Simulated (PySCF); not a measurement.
# Atomic calculation, with input and output: Os³⁺

- system: Os³⁺, configuration 1s2 2s2 2p6 3s2 3p6 3d10 4s2 4p6 4d10 4f14 5s2 5p6 5d5, multiplicity 6.
- method: unrestricted MN15, aug-cc-pVDZ-PP with ECP60, scalar-relativistic core potential (PySCF)

Output (extracts):
```
damping factor = 0
level_shift factor = 0
DIIS = <class 'pyscf.scf.diis.CDIIS'>
diis_start_cycle = 1
diis_space = 10
diis_damp = 0
SCF conv_tol = 1e-09
SCF conv_tol_grad = None
number electrons alpha = 9  beta = 4
XC functionals = MN15
    H. S. Yu, X. He, S. L. Li, and D. G. Truhlar.,  Chem. Sci. 7, 5032-5051 (2016)
    H. S. Yu, X. He, S. L. Li, and D. G. Truhlar.,  Chem. Sci. 7, 5032-5051 (2016)
cycle= 1 E= -88.6937557302462  delta_E= -0.00457  |g|= 0.027  |ddm|= 0.13
cycle= 2 E= -88.6939397975522  delta_E= -0.000184  |g|= 0.00895  |ddm|= 0.0646
cycle= 3 E= -88.6939664944168  delta_E= -2.67e-05  |g|= 0.000343  |ddm|= 0.0161
cycle= 4 E= -88.693966529362  delta_E= -3.49e-08  |g|= 6.53e-06  |ddm|= 0.000629
cycle= 5 E= -88.6939665293807  delta_E= -1.87e-11  |g|= 1.37e-07  |ddm|= 1.05e-05
converged SCF energy = -88.6939665293807  <S^2> = 8.7513058  2S+1 = 6.0004352
```

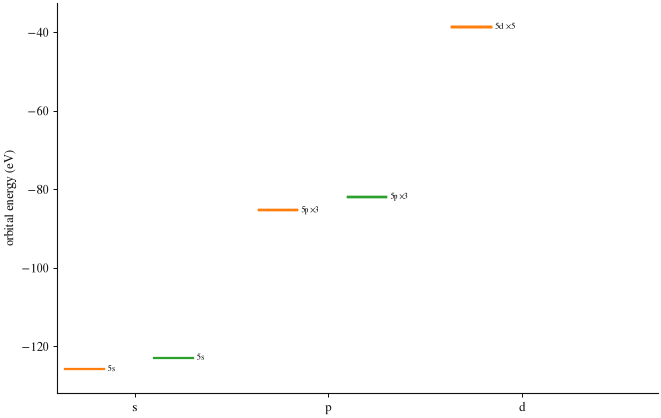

Orbital energies of the mean field, from the top down to −125.8 eV, by angular momentum, α spin at the left of each column and β at the right; ×n counts the orbitals under one label. The highest filled orbital is 5d α at −38.6 eV, the lowest empty one d β at −30.2 eV.

Input:
```python
from pyscf import gto, scf, dft, mp, cc
mol = gto.M(atom="Os 0 0 0", charge=3, spin=5, symmetry="D2h",
            basis="aug-cc-pVDZ-PP",
            ecp="aug-cc-pVDZ-PP")
mf = dft.UKS(mol, xc="MN15")
mf.irrep_nelec = {'Ag': (3, 1), 'B1g': (1, 0), 'B2g': (1, 0), 'B3g': (1, 0), 'B1u': (1, 1), 'B2u': (1, 1), 'B3u': (1, 1)}
mf.kernel()
```

The script is an equivalent of what the driver set up; the driver started from orbitals of its own, so the log can be shorter than this script's would be, and it computed the properties (radii, ⟨L²⟩, response) afterwards. It held the occupations shell by shell, which the script's counts by irreducible representation don't always enforce.

Results in brief:

```tsv
quantity	value
outcome	converged
total energy (valence electrons, under a core potential)	−88.693967 hartree
⟨S²⟩	8.751
SCF iterations	5
hardware	1 CPU thread, shared host
CPU time	2.2 s (integrals apart)
```
